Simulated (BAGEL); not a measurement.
# Si2H6 (disilane) at HF/aug-cc-pVDZ (density fitting with qzvpp-jkfit)

What is the electronic atomisation energy of Si2H6 (disilane) at HF/aug-cc-pVDZ (density fitting with qzvpp-jkfit)? 

The calculation is run with BAGEL 1.2.2.

6 further runs of the same task are left out: 6 set aside as unsound or not needed.

### Step 1. The molecule

Si2H6 has 8 atoms, charge 0, and is taken as a singlet. As SMILES, `[SiH3][SiH3]`. The shape is that of a PBE0-D4/def2-TZVP optimisation.

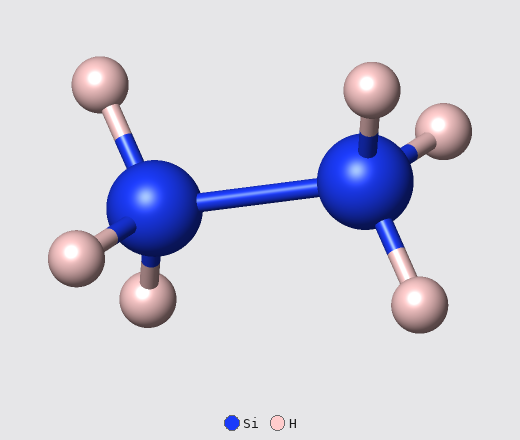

Viewed from a chosen angle; silicon blue, hydrogen pink.

### Step 2. The energy at HF/aug-cc-pVDZ (density fitting with qzvpp-jkfit)

The input, input.json:

```json
{ "bagel" : [

{
  "title" : "molecule",
  "basis" : "aug-cc-pvdz.json",
  "df_basis" : "qzvpp-jkfit",
  "angstrom" : "true",
  "geometry" : [
    { "atom" : "Si", "xyz" : [      -0.340500,       0.490200,      -1.004900 ] },
    { "atom" : "Si", "xyz" : [       0.363500,      -0.504400,       0.991000 ] },
    { "atom" : "H", "xyz" : [       0.833900,       0.948200,      -1.794900 ] },
    { "atom" : "H", "xyz" : [      -1.112900,      -0.483900,      -1.821900 ] },
    { "atom" : "H", "xyz" : [      -1.208000,       1.664100,      -0.717900 ] },
    { "atom" : "H", "xyz" : [       1.139000,       0.468600,       1.806300 ] },
    { "atom" : "H", "xyz" : [       1.228100,      -1.680500,       0.704000 ] },
    { "atom" : "H", "xyz" : [      -0.811000,      -0.959200,       1.782600 ] }
  ]
},

{
  "title" : "hf"
},

{
  "title" : "print",
  "file" : "orbitals.molden",
  "orbitals" : "true"
}

]}
```

The basis set aug-cc-pVDZ is read from a file made from the Basis Set Exchange's data (not shown).

Command:

```bash
$ BAGEL_NUM_THREADS=1 BAGEL input.json > input.out
```

The program printed:

```text
* using 1 threads per process

  ===============================================================
  ===============================================================

  *** Geometry ***

  { "atom" : "Si", "xyz" : [     -0.643452,      0.926344,     -1.898986 ] },
  { "atom" : "Si", "xyz" : [      0.686915,     -0.953178,      1.872719 ] },
  { "atom" : "H", "xyz" : [      1.575843,      1.791838,     -3.391869 ] },
  { "atom" : "H", "xyz" : [     -2.103076,     -0.914438,     -3.442892 ] },
  { "atom" : "H", "xyz" : [     -2.282789,      3.144693,     -1.356634 ] },
  { "atom" : "H", "xyz" : [      2.152398,      0.885526,      3.413412 ] },
  { "atom" : "H", "xyz" : [      2.320773,     -3.175685,      1.330367 ] },
  { "atom" : "H", "xyz" : [     -1.532568,     -1.812625,      3.368626 ] },

  Number of auxiliary basis functions:      364

  Since a DF basis is specified, we compute 2- and 3-index integrals:
    o Being stored without compression. Storage requirement is 0.034 GB

  Number of basis functions:      108
  Number of electrons      :       34

    * METHOD: MOLECULE                             0.15

  *** RHF ***

  === Nuclear Repulsion ===
    90.7730811600

      * DIIS with orbital gradients will be used.

  === RHF iteration (aug-cc-pvdz.json) ===
      0       -581.28307303          0.00871436           0.06
      1       -581.33493131          0.00263856           0.06
      2       -581.34026101          0.00066144           0.06
      3       -581.34055386          0.00009794           0.06
      4       -581.34056252          0.00001628           0.06
      5       -581.34056275          0.00000170           0.06
      6       -581.34056275          0.00000036           0.06
      7       -581.34056275          0.00000003           0.06
      8       -581.34056275          0.00000001           0.06
    * SCF iteration converged.

    * Permanent dipole moment:
           (    0.000050,    -0.000054,    -0.000058) a.u.

    * METHOD: HF                                   0.64

    * METHOD: PRINT                                0.02

  ===============================================================
```

Run time: 0.99 s. Hardware: 1 thread of Arm Neoverse V2, shared host; peak memory 0.11 GiB.

### Step 3. The H atom, same level

The input, input.json:

```json
{ "bagel": [

{
  "title": "molecule",
  "basis": "aug-cc-pvdz.json",
  "df_basis": "qzvpp-jkfit",
  "angstrom": "true",
  "geometry": [
    { "atom": "H", "xyz": [    0.000000,    0.000000,    0.000000 ] }
  ]
},
{
  "title": "uhf",
  "nopen": 1
},
{
  "title": "print",
  "file": "orbitals.molden",
  "orbitals": "true"
}

]}
```

The basis set aug-cc-pVDZ is read from a file made from the Basis Set Exchange's data (not shown).

Command:

```bash
$ BAGEL_NUM_THREADS=1 BAGEL input.json > input.out
```

The program printed:

```text
* using 1 threads per process

  ===============================================================
  ===============================================================

  *** Geometry ***

  { "atom" : "H", "xyz" : [      0.000000,      0.000000,      0.000000 ] },

  Number of auxiliary basis functions:       18

  Since a DF basis is specified, we compute 2- and 3-index integrals:
    o Being stored without compression. Storage requirement is 0.000 GB

  Number of basis functions:        9
  Number of electrons      :        1

    * METHOD: MOLECULE                             0.01

  *** Open-shell HF ***

  === Nuclear Repulsion ===
     0.0000000000

      * DIIS with orbital gradients will be used.

  === UHF iteration (aug-cc-pvdz.json) ===
      0         -0.48197438          0.02603474           0.00
      1         -0.49677854          0.01007959           0.00
      2         -0.49895402          0.00385091           0.00
      3         -0.49933404          0.00005698           0.00
      4         -0.49933431          0.00000443           0.00
      5         -0.49933432          0.00000000           0.00
    * SCF iteration converged.

    * S^2 (UHF) is 0.7500

    * Permanent dipole moment:
           (   -0.000000,     0.000000,    -0.000000) a.u.

    * METHOD: UHF                                  0.01

    * METHOD: PRINT                                0.00

  ===============================================================
```

Wall time 0.18 s (1 thread of Arm Neoverse V2, shared host).

### Step 4. The Si atom at the same level

The input, job.json:

```json
{ "bagel": [

{
  "title": "molecule",
  "basis": "aug-cc-pvdz.json",
  "df_basis": "qzvpp-jkfit",
  "angstrom": true,
  "geometry": [
    { "atom": "Si", "xyz": [    0.000000,    0.000000,    0.000000 ] }
  ]
},
{ "title": "uhf", "nopen": 2 },
{ "title": "print", "file": "orbitals.molden", "orbitals": true }

]}
```

The basis set aug-cc-pVDZ is read from a file made from the Basis Set Exchange's data (not shown).

Run the same way, it converges to -288.85094 Eh (log not shown).

### Step 5. Results

Level: HF/aug-cc-pVDZ (density fitting with qzvpp-jkfit).

| quantity | value |
| --- | --- |
| molecule: total energy | -581.34056 Eh |
| molecule: dipole moment | 0.00 D |
| molecule: HOMO energy | -11.01 eV |
| molecule: LUMO energy | 1.06 eV |
| molecule: HOMO–LUMO gap | 12.07 eV |
| H atom: total energy | -0.49933 Eh |
| H atom: dipole moment | 0.00 D |
| H atom: ⟨S²⟩ | 0.750 |
| Si atom: total energy | -288.85094 Eh |
| Si atom: dipole moment | 0.00 D |
| Si atom: ⟨S²⟩ | 2.014 |
| electronic atomisation energy | 17.488 eV |

**Reading.** Taking the molecule apart into free atoms costs 17.49 eV (1687 kJ/mol), before zero-point energy and without spin-orbit coupling. Hartree–Fock lacks the correlation of the bonding pairs, which as a rule makes this value much too low; in minimal bases other errors can mask that.
